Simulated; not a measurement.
**CH₇BOSi (SMILES BC(O)[SiH3]): density, localisation and related maps**

Input file:

```
crystal:
  periodic: [false, false, false]
  atoms:
    - {symbol: B, position_ang: [-0.656145, 1.294119, 0.395913]}
    - {symbol: C, position_ang: [0.254389, 0.132755, 0.738165]}
    - {symbol: O, position_ang: [-0.229701, -0.824020, 1.650744]}
    - {symbol: Si, position_ang: [0.257199, -0.562474, -1.086628]}
    - {symbol: H, position_ang: [-0.199799, 2.173840, -0.279556]}
    - {symbol: H, position_ang: [-1.816464, 1.281629, 0.676955]}
    - {symbol: H, position_ang: [1.310643, 0.395267, 0.892040]}
    - {symbol: H, position_ang: [0.334928, -1.601076, 1.625523]}
    - {symbol: H, position_ang: [0.569729, -2.008367, -0.926930]}
    - {symbol: H, position_ang: [-1.062083, -0.436947, -1.759751]}
    - {symbol: H, position_ang: [1.302803, 0.098273, -1.905673]}
basis:
  gaussian: {orbitals: def2-TZVPP}
hamiltonian: {xc: pbe0, dispersion: d4}
output: {orbitals: {seedname: orbitals}}
```

Launched as:

```sh
dft run in.yaml --threads 2 --pin off --events-out ev --progress --plain --max-ram 4352MiB
```

Geometry: PBE0-D4/def2-TZVP.

All numbers below come from an electronic-structure code, RKS PBE0-D4/def2-TZVPP.

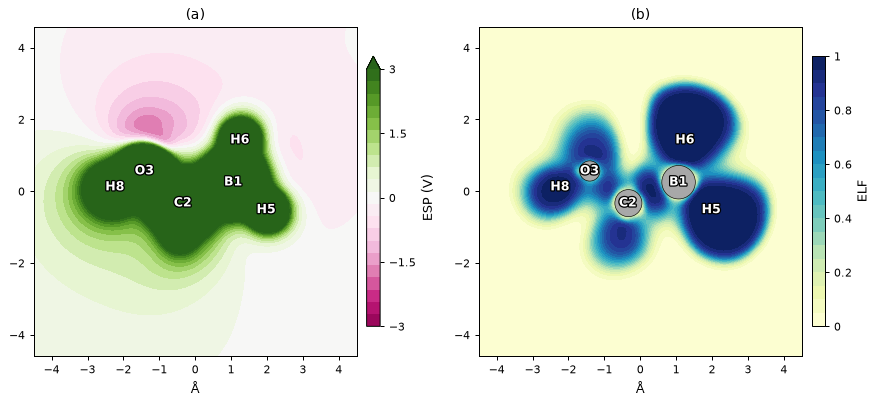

Figure 1. (a) molecular electrostatic potential; (b) electron localisation function on the plane of atoms C2, B1 and H5. Grey discs cover the atomic cores in the ELF map.

Question: Read the bonding off the picture.

Answer: Atoms in the plane: B, C, O and H. C–O (1.41 Å): the ELF peaks at about 0.90 between the atoms: a shared but strongly polarised pair. C–B (1.51 Å): the ELF peaks at about 0.95 between the atoms; localised, covalent bonding. O–H (0.96 Å): the ELF climbs to about 1 towards the hydrogen, as it does in any bond to H (an ordinary covalent bond to hydrogen). B–H (1.19 Å): the ELF climbs to about 1 towards the hydrogen (an ordinary covalent bond to hydrogen). The ELF also peaks beside O3, away from the bonds: lone-pair regions. In this plane, outside the dense part of the molecule, the potential is most negative (−1.8 V) near O3.

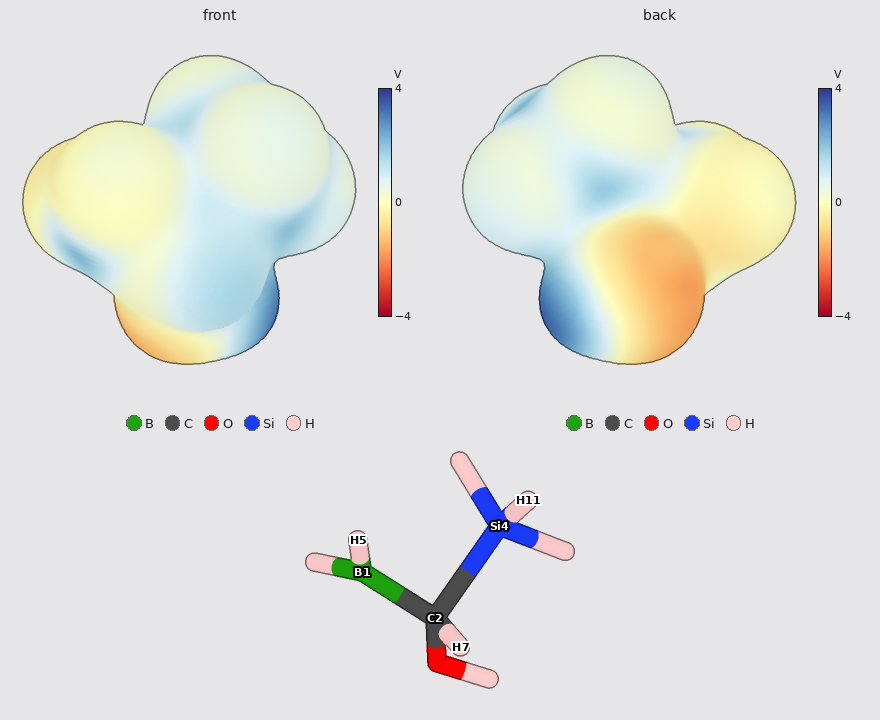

Figure 2. The molecular electrostatic potential painted on the density surface at 0.004 e/bohr³, seen from the front and from behind; red is negative and blue positive. The bare structure is drawn below in the same view.

Question: Which sites attract a positive test charge, and which a negative one?

Answer: A positive charge is drawn to the negative regions and a negative charge to the positive ones. The most negative region (about −1.7 V) lies over O3, the most positive (about +3.2 V) over H8. O3 is a likely acceptor of a hydrogen bond.

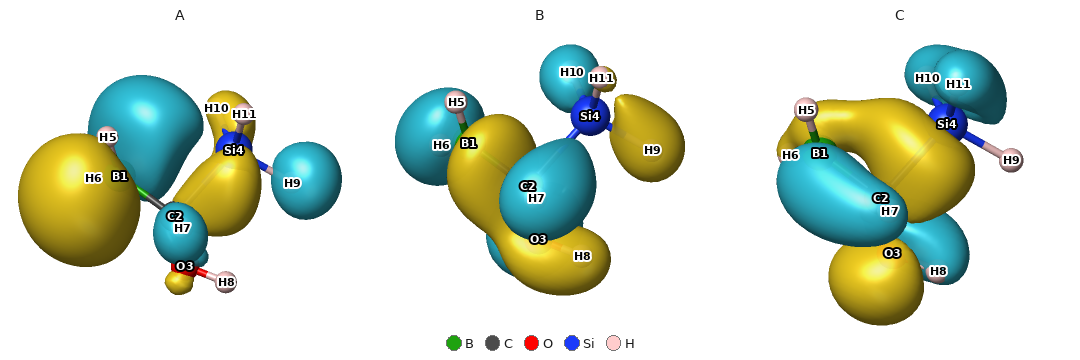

Figure 3. Three frontier orbitals at ±0.08 Å⁻³ᐟ² (yellow and cyan are the two phases), in no order.

Question: Which picture is the HOMO−1, the HOMO and the LUMO?

Answer: B is the HOMO−1 (−8.87 eV). It lies mainly on O3 (about 30 %), C2 (about 25 %), B1 (about 15 %), H7 (about 10 %) and H6 (about 5 %). C is the HOMO (−7.67 eV). It lies mainly on O3 (about 40 %), C2 (about 20 %), Si4 (about 15 %) and B1 (about 10 %). A is the LUMO (−1.20 eV). Its weight (Hirshfeld) is mainly on B1 (about 50 %), Si4 (about 15 %), C2 (about 10 %), H5 (about 5 %) and H6 (about 5 %).

Question: What is the HOMO–LUMO gap?

Answer: 6.47 eV between the orbital energies.

Time and hardware: the PBE0-D4/def2-TZVPP single point behind this (11 atoms in its input) took 4.1 s (wall time) on 2 threads of Arm Neoverse V1. The host was shared, and the program was a development build.
